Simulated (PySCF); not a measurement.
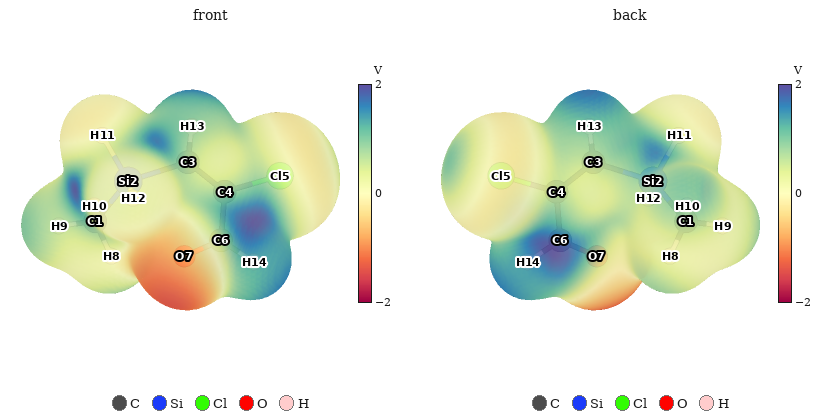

Figure. C₄H₇ClOSi (SMILES C[SiH2]/C=C(/Cl)C=O). The molecular electrostatic potential painted on the density surface at 0.004 e/bohr³, seen from the front and from behind; red is negative and blue positive.

Geometry: GFN2-xTB.

Computed with PySCF 2.14.0, CAM-B3LYP/def2-SVPD, SCF density, gas phase.

Input

```
{"job": {"kind": "uv", "xc": "CAM-B3LYP", "basis": "def2-SVPD", "nstates": 8, "ntriplets": 3}, "charge": 0, "multiplicity": 1}
C     -1.755460    -0.133788     1.014654
Si    -0.772500     1.020830    -0.128168
C      0.317081     0.016743    -1.320033
C      1.437706    -0.583148    -0.923113
Cl     2.473477    -1.496909    -1.982737
C      1.876958    -0.498022     0.462756
O      1.235880     0.078766     1.307906
H     -1.122022    -0.610421     1.753911
H     -2.515351     0.432087     1.543677
H     -2.259525    -0.911288     0.446887
H     -1.741434     1.639737    -1.058239
H     -0.030073     2.098375     0.517746
H      0.021073    -0.061508    -2.354830
H      2.833511    -0.991926     0.697418
```

Run with:

```sh
OMP_NUM_THREADS=1 python probes_run.py task.json out
```

**Describe the electrostatic potential map.**

The most negative region (about −1.4 V) lies over O7, the most positive (about +1.9 V) over Si2 and C6. Cl5 shows a σ-hole: about +1.0 V at the tip opposite its bond, against about −0.1 V on its flanks. O7 is a likely acceptor of a hydrogen bond.

**How polar is the molecule by this calculation?**

Its dipole moment is 0.88 D.

Cost: the TDDFT CAM-B3LYP/def2-SVPD run behind this (14 atoms in its input) took 84 s of wall time on one thread of Arm Neoverse N1, with a peak memory of 0.95 GiB. The host was shared with other jobs.
